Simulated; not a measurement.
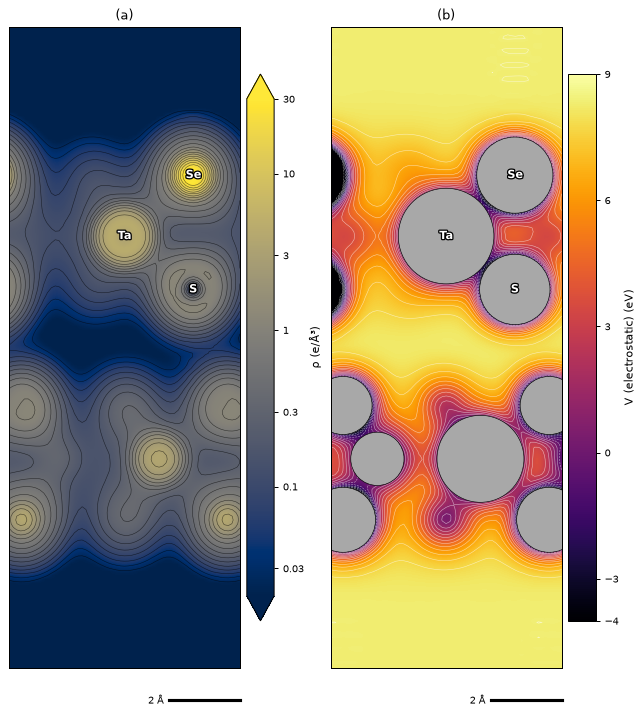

TaSeS (slab). (a) valence pseudo-density; (b) electrostatic potential (local pseudopotential plus Hartree) felt by an electron on the (110) plane of the calculation cell, a cut from vacuum to vacuum. Grey discs cover the atomic cores in the potential map.

All numbers below come from DFT PBE+D3(BJ), scalar-relativistic, plane waves, PAW.

> Read the bonding off the picture.

The plane passes through Ta, S and Se nuclei.
Atoms just off the plane (Ta, 0.6 Å away, S, 0.6 Å away and Se, 0.6 Å away) can leave unmarked features too.
Ta–S (2.47 Å): ρ is about 0.54 e/Å³ halfway.
Ta–Se (2.60 Å): ρ is about 0.48 e/Å³ halfway.
The density dies away to nearly zero in the vacuum.
Outside the cores the potential energy rises away from the atoms and is highest in the vacuum; its zero is arbitrary.

The PBE+D3(BJ) single point behind this (6 atoms in its input) took 96 s on one thread of Intel Xeon Platinum 8259CL (Skylake/Cascade Lake), with a peak memory of 0.82 GiB. The host was shared with other jobs. The program was a development build.
